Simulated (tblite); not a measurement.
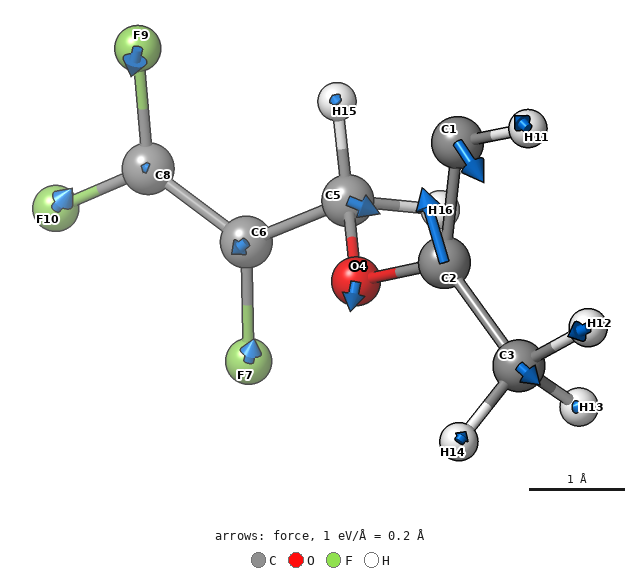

Starting geometry of C6H6F3O (multiplicity 2) with the computed forces as blue arrows. A ball-and-stick model, seen from a free direction.

These are results of GFN2-xTB geometry optimisation, gas phase (tblite), not measurements. 

> What follows when this structure is relaxed?

It isn't relaxed: the largest force vector, on C2, is 4.24 eV/Å. The final displacements have little in common with the starting forces (cosine between the two patterns 0.17). After 192 geometry steps the energy has fallen by 0.913 eV. The largest move after the best rigid fit is that of F9, 2.59 Å. Largest moves by element: F 2.59 Å, H 1.23 Å, C 0.94 Å, O 0.45 Å. Near-neighbour distances that change, for instance: C3–H12 1.135 → 1.085 Å, C8–F9 1.370 → 1.323 Å, C1–C2 1.346 → 1.300 Å, C1–H11 1.106 → 1.061 Å. Bond angles that change, for instance: C2–C1–H11 115.5° → 138.1°, C3–C2–O4 123.3° → 110.1°, C1–C2–O4 116.0° → 124.6°. Among other motions, groups turn about C5–C6 by about 75°, C2–O4 by about 45°.

The GFN2-xTB geometry optimisation behind this (16 atoms in its input) took 1.3 s of wall time on one thread of Arm Neoverse V1, with a peak memory of 0.24 GiB. The host was shared, so the time is rough.
